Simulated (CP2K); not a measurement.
# GFN2-xTB run of CH5Bi (BiH2Me)

Aim: the vertical ionisation energy of CH5Bi (BiH2Me) at GFN2-xTB, from 2 runs. 

Program for the calculation: CP2K 2026.2.

2 further runs of the same task are left out: 2 set aside as unsound or not needed.

**1. The system as given**

The species is CH5Bi (7 atoms), meant as a singlet with charge 0. As SMILES, `[H][Bi]([H])[CH3]`. Geometry: a GFN2-xTB relaxation, a rough one for these elements and not checked as a minimum.

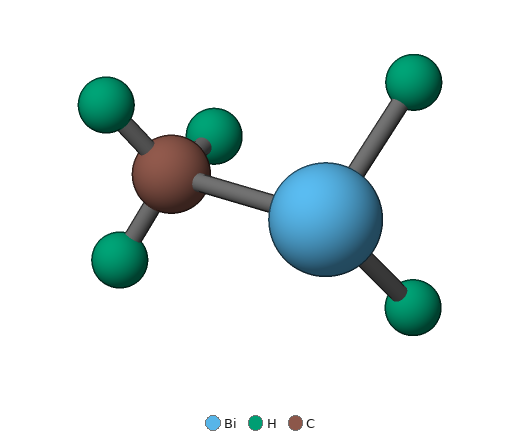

Viewed from a chosen angle; bismuth blue, hydrogen teal, carbon brown.

**2. Energy and gradient at GFN2-xTB**

calc.py reads:

```python
import numpy as np
from ase import Atoms
from ase.calculators.cp2k import CP2K

atoms = Atoms(['Bi', 'H', 'H', 'C', 'H', 'H', 'H'],
              positions=[(0.489000, 0.897280, 1.079590),
                         (1.949360, 0.881040, 0.067260),
                         (-0.196680, 2.135940, 0.005290),
                         (-0.448680, -0.777580, -0.142190),
                         (0.092810, -1.697710, 0.030720),
                         (-0.403630, -0.527990, -1.191140),
                         (-1.482190, -0.910980, 0.150470)])
atoms.set_cell([19.4, 19.8, 18.3])
atoms.center()
cp2k_input = """
&FORCE_EVAL
 METHOD Quickstep
 &DFT
  &QS
   METHOD XTB
   EPS_DEFAULT 1.0E-10
   &XTB
    GFN_TYPE TBLITE
    &TBLITE
     METHOD GFN2
    &END TBLITE
    CHECK_ATOMIC_CHARGES F
   &END XTB
  &END QS
  ! isolated system
  &POISSON
   PERIODIC NONE
   POISSON_SOLVER ANALYTIC
  &END POISSON
  &SCF
   SCF_GUESS ATOMIC
   EPS_SCF 1.0E-07
   MAX_SCF 150
   ADDED_MOS 8
   &DIAGONALIZATION
    ALGORITHM STANDARD
   &END DIAGONALIZATION
   &MIXING
    METHOD DIRECT_P_MIXING
    ALPHA 0.4
   &END MIXING
  &END SCF
  &PRINT
   &MOMENTS
    PERIODIC F
    REFERENCE COM
    MAX_MOMENT 1
   &END MOMENTS
   &MO ON
    ENERGIES T
    OCCUPATION_NUMBERS T
    NDIGITS 6
    &EACH
     QS_SCF 0
    &END EACH
    ADD_LAST NUMERIC
   &END MO
   &HIRSHFELD OFF
   &END HIRSHFELD
  &END PRINT
 &END DFT
 ! atoms, cell and kinds
 &SUBSYS
 &END SUBSYS
&END FORCE_EVAL
"""
calc = CP2K(command="cp2k.psmp -s", label="gas", inp=cp2k_input, basis_set=None, basis_set_file=None, potential_file=None, pseudo_potential=None, xc=None, cutoff=None, max_scf=None, charge=None, uks=False,
            force_eval_method=None, print_level="LOW", poisson_solver=None, stress_tensor=False)
atoms.calc = calc
print("E / eV:", round(atoms.get_potential_energy(), 6))
forces = atoms.get_forces()
print(np.array2string(forces, precision=5, suppress_small=True))
print("largest force / (eV/A): %.4f" % np.linalg.norm(forces, axis=1).max())
```

Launch:

```sh
$ OMP_NUM_THREADS=1 python calc.py
```

The program printed:

```text
E / eV: -191.544048
[[ 0.00292  0.00405 -0.00954]
 [-0.01435  0.0034  -0.00016]
 [ 0.0073  -0.00877  0.0072 ]
 [-0.0056   0.02065  0.00235]
 [ 0.00727 -0.01983  0.00277]
 [ 0.00733 -0.00031 -0.0027 ]
 [-0.00487  0.00081  0.00008]]
largest force / (eV/A): 0.0215
```

gas.out:

```text
CP2K| version string:                                       CP2K version 2026.2
 CP2K| Input file name                                                   gas.inp

 GLOBAL| Basis set file name                                           BASIS_SET
 GLOBAL| Potential file name                                           POTENTIAL
 GLOBAL| Coordinate file name                                      __STD_INPUT__
 GLOBAL| Method name                                                        CP2K
 GLOBAL| Project name                                                        gas
 GLOBAL| Run type                                                   ENERGY_FORCE
 GLOBAL| FFT library                                                       FFTW3
 GLOBAL| Diagonalization library                                       ScaLAPACK
 GLOBAL| Global print level                                                  LOW
 GLOBAL| Total number of message passing processes                             1
 GLOBAL| Number of threads for this process                                    1
 GLOBAL| CPU model name            Intel(R) Xeon(R) Platinum 8375C CPU @ 2.90GHz

 GENERATE|  Preliminary Number of Bonds generated:                             0
 GENERATE|  Achieved consistency in connectivity generation.

 *** WARNING in qs_kind_types.F:2330 :: Information provided in the input ***
[... 5 lines left out ...]
 *** WARNING in qs_kind_types.F:2330 :: Information provided in the input ***
[... 76 lines left out ...]
  *** SCF run converged in    14 steps ***
[... 2 lines left out ...]
  Repulsive potential energy:                                   0.06278552668873
[... 1 line left out ...]
  Self-consistent dispersion energy:                           -0.00321580901163
[... 2 lines left out ...]
  Electronic entropic energy:                                  -0.00000000000000
[... 2 lines left out ...]
  Total energy:                                                -7.03911456467681
[... 2 lines left out ...]
 TB_DIPOLE| Dipole type                                             non-periodic
[... 1 line left out ...]
 TB_DIPOLE| Moment [a.u.]          -0.05136445      -0.05607033       0.64915135
[... 1 line left out ...]
 TB_DIPOLE| Derivative [a.u.]       0.00000000       0.00000000       0.00000000
[... 39 lines left out ...]
 -------------------------------------------------------------------------------
```

Run time: 1.9 s. Hardware: 1 thread of Intel Xeon Platinum 8375C at 2.90GHz (Ice Lake), shared host; peak memory 0.19 GiB.

**3. The doublet cation at the same level**

calc.py reads:

```python
import numpy as np
from ase import Atoms
from ase.calculators.cp2k import CP2K

atoms = Atoms(['Bi', 'H', 'H', 'C', 'H', 'H', 'H'],
              positions=[(0.489000, 0.897280, 1.079590),
                         (1.949360, 0.881040, 0.067260),
                         (-0.196680, 2.135940, 0.005290),
                         (-0.448680, -0.777580, -0.142190),
                         (0.092810, -1.697710, 0.030720),
                         (-0.403630, -0.527990, -1.191140),
                         (-1.482190, -0.910980, 0.150470)])
atoms.set_cell([19.4, 19.8, 18.3])
atoms.center()
cp2k_input = """
&FORCE_EVAL
  METHOD QUICKSTEP
  &DFT
    CHARGE 1
    MULTIPLICITY 2
    SPIN_POLARIZED T
    &QS
      METHOD XTB
      EPS_DEFAULT 1.0E-10
      &XTB
        GFN_TYPE TBLITE
        &TBLITE
          METHOD GFN2
        &END TBLITE
        CHECK_ATOMIC_CHARGES F
      &END XTB
    &END QS
    &POISSON
      PERIODIC NONE
      POISSON_SOLVER ANALYTIC
    &END POISSON
    &SCF
      SCF_GUESS ATOMIC
      EPS_SCF 1.0E-07
      MAX_SCF 150
      ADDED_MOS 8
      &DIAGONALIZATION
        ALGORITHM STANDARD
      &END DIAGONALIZATION
      &MIXING
        METHOD DIRECT_P_MIXING
        ALPHA 0.4
      &END MIXING
      &SMEAR ON
        METHOD FERMI_DIRAC
        ELECTRONIC_TEMPERATURE [K] 300
      &END SMEAR
    &END SCF
    &PRINT
      &MOMENTS
        PERIODIC F
        REFERENCE COM
        MAX_MOMENT 1
      &END MOMENTS
      &MO ON
        ENERGIES T
        OCCUPATION_NUMBERS T
        NDIGITS 6
        &EACH
          QS_SCF 0
        &END EACH
        ADD_LAST NUMERIC
      &END MO
      &HIRSHFELD OFF
      &END HIRSHFELD
    &END PRINT
  &END DFT
  &SUBSYS
  &END SUBSYS
&END FORCE_EVAL
"""
calculator = CP2K(command="cp2k.psmp -s", label="job", inp=cp2k_input, basis_set=None, basis_set_file=None, potential_file=None, pseudo_potential=None, xc=None, cutoff=None, max_scf=None, charge=None, uks=False,
            force_eval_method=None, print_level="LOW", poisson_solver=None, stress_tensor=False)
atoms.calc = calculator
print("E / eV:", round(atoms.get_potential_energy(), 6))
forces = atoms.get_forces()
print(np.array2string(forces, precision=5, suppress_small=True))
print("largest force / (eV/A): %.4f" % np.linalg.norm(forces, axis=1).max())
```

Launch:

```sh
$ OMP_NUM_THREADS=1 python calc.py
```

The program printed:

```text
E / eV: -177.9919
[[ 0.04031  0.00494 -1.34086]
 [ 0.14405  0.01327  0.41506]
 [-0.08245  0.14611  0.41249]
 [-0.27936 -0.52976  0.54113]
 [ 0.0218  -0.05123  0.07628]
 [ 0.18842  0.44753 -0.1178 ]
 [-0.03278 -0.03085  0.01371]]
largest force / (eV/A): 1.3415
```

job.out:

```text
CP2K| version string:                                       CP2K version 2026.2
 CP2K| Input file name                                                   job.inp

 GLOBAL| Basis set file name                                           BASIS_SET
 GLOBAL| Potential file name                                           POTENTIAL
 GLOBAL| Coordinate file name                                      __STD_INPUT__
 GLOBAL| Method name                                                        CP2K
 GLOBAL| Project name                                                        job
 GLOBAL| Run type                                                   ENERGY_FORCE
 GLOBAL| FFT library                                                       FFTW3
 GLOBAL| Diagonalization library                                       ScaLAPACK
 GLOBAL| Global print level                                                  LOW
 GLOBAL| Total number of message passing processes                             1
 GLOBAL| Number of threads for this process                                    1
 GLOBAL| CPU model name            Intel(R) Xeon(R) Platinum 8375C CPU @ 2.90GHz

 GENERATE|  Preliminary Number of Bonds generated:                             0
 GENERATE|  Achieved consistency in connectivity generation.

[... 3 lines left out ...]
 *** WARNING in qs_kind_types.F:2330 :: Information provided in the input ***
[... 16 lines left out ...]
 *** WARNING in qs_environment.F:2191 :: More ADDED_MOs requested for beta ***
[... 78 lines left out ...]
  *** SCF run converged in    19 steps ***
[... 2 lines left out ...]
  Repulsive potential energy:                                   0.06278552668873
[... 1 line left out ...]
  Self-consistent dispersion energy:                           -0.00221598661732
[... 2 lines left out ...]
  Electronic entropic energy:                                  -0.00002203823929
[... 2 lines left out ...]
  Total energy:                                                -6.54108224244212
[... 2 lines left out ...]
 TB_DIPOLE| Dipole type                                             non-periodic
[... 1 line left out ...]
 TB_DIPOLE| Moment [a.u.]          -0.26083600      -0.47218625      -0.69728165
[... 1 line left out ...]
 TB_DIPOLE| Derivative [a.u.]       0.00000000       0.00000000       0.00000000
[... 49 lines left out ...]
 -------------------------------------------------------------------------------
```

Run time: 1.9 s. Hardware: 1 thread of Intel Xeon Platinum 8375C at 2.90GHz (Ice Lake), shared host; peak memory 0.18 GiB.

**4. Summary of results**

Level: GFN2-xTB.

| quantity | value |
| --- | --- |
| singlet CH5Bi: total energy | -7.03911 Eh |
| singlet CH5Bi: dipole moment (from atomic charges alone) | 1.66 D |
| singlet CH5Bi: HOMO energy | -10.32 eV |
| singlet CH5Bi: LUMO energy | -3.29 eV |
| singlet CH5Bi: HOMO–LUMO gap | 7.03 eV |
| doublet cation: total energy | -6.54108 Eh |
| doublet cation: HOMO energy (highest over α and β) | -17.13 eV |
| doublet cation: LUMO energy (lowest over α and β) | -16.79 eV |
| vertical ionisation energy (to the doublet cation) | 13.552 eV |

**Reading.** The vertical ionisation energy comes to 13.55 eV (1308 kJ/mol). xTB total energies overstate such differences by several eV unless an empirical shift is taken off; none is applied here. The dipole (singlet CH5Bi) comes from point charges on the atoms alone, without atomic dipoles, so it is partial.
